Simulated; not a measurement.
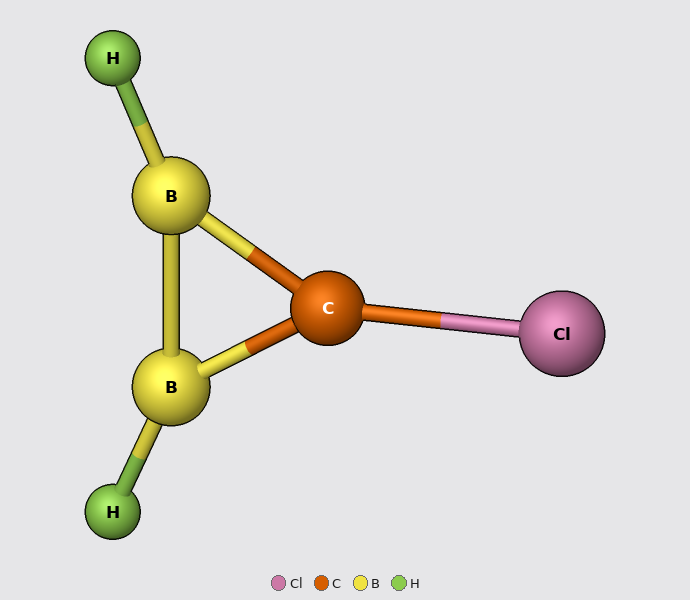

The species has charge −1 and is a spin singlet. The geometry was computed by an optimisation with PBE0-D4/def2-TZVPD. No frequency run is at hand to confirm it as a minimum. Method: RKS PBE0-D4/def2-TZVPPD.

What is the HOMO energy (Kohn–Sham orbital)?

−1.16 eV.

Time and hardware: the PBE0-D4/def2-TZVPPD run behind this (6 atoms in its input) took 3.5 s on 2 threads of Arm Neoverse V1. The host was shared, and the program was a development build.
